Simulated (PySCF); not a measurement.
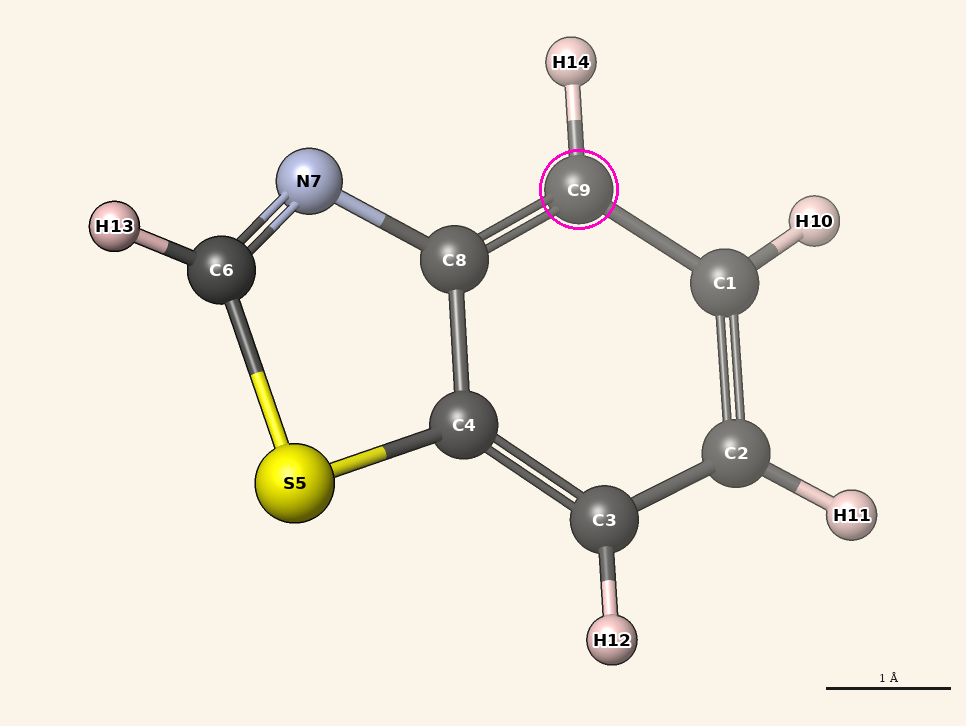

Orthographic view. Atoms fade into the background with distance from the viewer. Geometry: a frame of a GFN2-xTB molecular-dynamics simulation, not a minimum.

> Which atoms are bonded to the circled atom?

The circled atom is C9; it is bonded to C1, C8, H14.

> What is the shortest path along bonds from the circled atom to H11?

C9–C1–C2–H11, 3 bonds; through space the two are 3.45 Å apart.

> Which two atoms are farthest apart in space?

H11 and H13, 6.78 Å.

> Which atom is farthest from the viewer?

H10, 1.4 Å behind the mean position.

Cost: the PBE0/pcSseg-1 NMR shielding run behind this (14 atoms in its input) took 61 s of wall time on one thread (processor not recorded).
